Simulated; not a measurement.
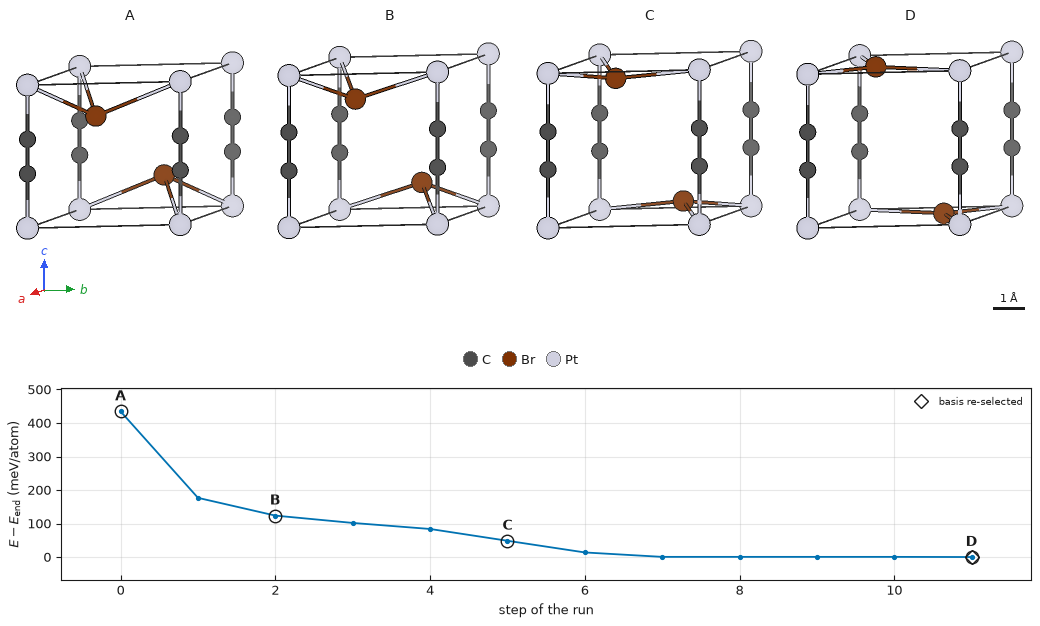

Frames of a relaxation of a crystal of PtC2Br2 (a generated structure, set up in P-3m1), marked on the history of the run. Style: ball-and-stick. Shown: the cell of the calculation, slightly off an axis.

Method: DFT, PAW plane waves, r2SCAN. (plane-wave cutoff 500 eV; k-point mesh 4 × 4 × 4; occupations fermi dirac; smearing width 0.1287 eV; no spin polarisation; cell and atoms relaxed; at most 40 steps)

What happens along the run?

After 10 accepted moves (11 points after the start) the energy has fallen by 434 meV per atom. Largest force component: 11 eV/Å at the start, 0.0006 eV/Å at the end. The pressure goes from 13.48 to 0.01 GPa. The SCF was repeated once at an unchanged geometry on a basis and grid sized afresh for the cell, which shifted the energy by 0.5 meV per atom at most. The largest moves relative to the cell, 1.37 Å, are those of Br atoms. Largest moves by element: Br 1.37 Å, C 0.01 Å. Pt stays in place. Cell: a = b 5.119 → 5.099 Å (−0.4 %), c 4.755 → 5.114 Å (+7.5 %). Volume +6.7 %. Among the contacts that change: Br–Br 3.904 → 2.944 Å, Br–Pt 3.219 → 2.944 Å, C–Pt 1.804 → 1.927 Å, C–C 1.146 → 1.259 Å. The space group (tolerance 0.01 Å) goes from P-3m1 (No. 164) to P6/mmm (No. 191). From step 0 to 2: Br atoms move most (0.33 Å), volume +0.7 %, energy −311 meV per atom. From step 2 to 5: Br atoms move most (0.63 Å), volume +5.3 %, energy −75.1 meV per atom. From step 5 to 11: Br atoms move most (0.41 Å), volume +0.6 %, energy −48.5 meV per atom.

Time and hardware: the run behind this (5 atoms in its input) took 63 s of wall time on one thread (processor not recorded). Launch command: `dft run input.yaml --threads 1 --pin off --max-ram 2560MiB --backend cpu --events-out ev --progress --plain --runs-dir out`. The program was a development build.
